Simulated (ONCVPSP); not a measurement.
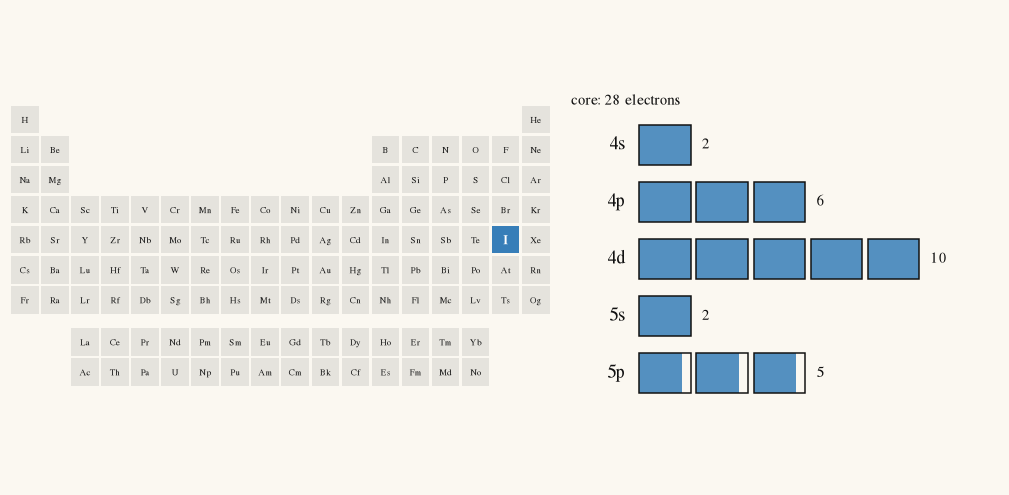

Left, the place of iodine in the periodic table; right, the valence shells of the reference configuration: a box for each of the 2l + 1 orbitals, shaded by the share of the shell that is filled, with the electron count at the right. The shells are those of the unaltered input.

## I: pseudopotential generation

- system: iodine (I, Z = 53), core [Ar] 3d10, reference valence 4s2 4p6 4d10 5s2 5p5, valence charge 25. (This line and the method describe the unaltered input from which the odd one was made.)
- method: ONCV potential, LDA (Perdew-Zunger), scalar-relativistic, made with ONCVPSP 4.0.1

### Input file
```
# ATOM AND REFERENCE CONFIGURATION
# atsym  z   nc   nv     iexc    psfile
  I 53.00    6    5        3      upf
#
#   n    l    f
    1    0    2.00
    2    0    2.00
    2    1    6.00
    3    0    2.00
    3    1    6.00
    3    2   10.00
    4    0    2.00
    4    1    6.00
    4    2   10.00
    5    0    2.00
    5    1    5.00
#
# PSEUDOPOTENTIAL AND OPTIMIZATION
# lmax
    2
#
#   l,   rc,      ep,       ncon, nbas, qcut
    0    1.35    0.00    4    7    6.90
    1    1.20    0.00    4    9   11.70
    2    1.10    0.00    6    9   13.80
#
# LOCAL POTENTIAL
# lloc, lpopt,  rc(5),   dvloc0
    4    5    0.85    3.00
#
# VANDERBILT-KLEINMAN-BYLANDER PROJECTORs
# l, nproj, debl
    0    2    3.80
    1    2    2.10
    2    1    2.10
#
# MODEL CORE CHARGE
# icmod, fcfact, rcfact
    0    0.00    0.00
#
# LOG DERIVATIVE ANALYSIS
# epsh1, epsh2, depsh
   -8.00    5.00    0.04
#
# OUTPUT GRID
# rlmax, drl
    6.00    0.01
#
# TEST CONFIGURATIONS
# ncnf
    4
# nvcnf
#   n    l    f
    5
    4    0    2.00
    4    1    6.00
    4    2   10.00
    5    0    2.00
    5    1    4.00
#
    5
    4    0    2.00
    4    1    6.00
    4    2   10.00
    5    0    2.00
    5    1    3.00
#
    5
    4    0    2.00
    4    1    6.00
    4    2   10.00
    5    0    2.00
    5    1    2.00
#
    5
    4    0    2.00
    4    1    6.00
    4    2   10.00
    5    0    2.00
    5    1    4.50
#
```

Hardware: 1 CPU thread, shared host.

Run as:
```bash
oncvpsp.x < I.dat > I.out
```

### The program's output (extracts)
```
ONCVPSP  (Optimized Norm-Conservinng Vanderbilt PSeudopotential)
scalar-relativistic version 4.0.1

ONCVPSP  (Optimized Norm-Conservinng Vanderbilt PSeudopotential)
scalar-relativistic version 4.0.1 03/01/2019

While it is not required under the terms of the GNU GPL, it is
suggested that you cite D. R. Hamann, Phys. Rev. B 88, 085117 (2013)
in any publication utilizing these pseudopotentials.

test_data: must have 3 <= ncon <= 5, l=   2
ERROR: test_data found   1 ERROR; stopping
```

### What the run reported

```
quantity                   value
 outcome  refused by the program
```

### What went wrong

One thing in this input was made wrong on purpose: ncon of l = 2 set to 6. The generator stopped with the message “test_data: must have 3 <= ncon <= 5, l= 2”.

Time and hardware: the ONCVPSP run behind this lasted 0.01 s of wall time on one thread (processor not recorded).
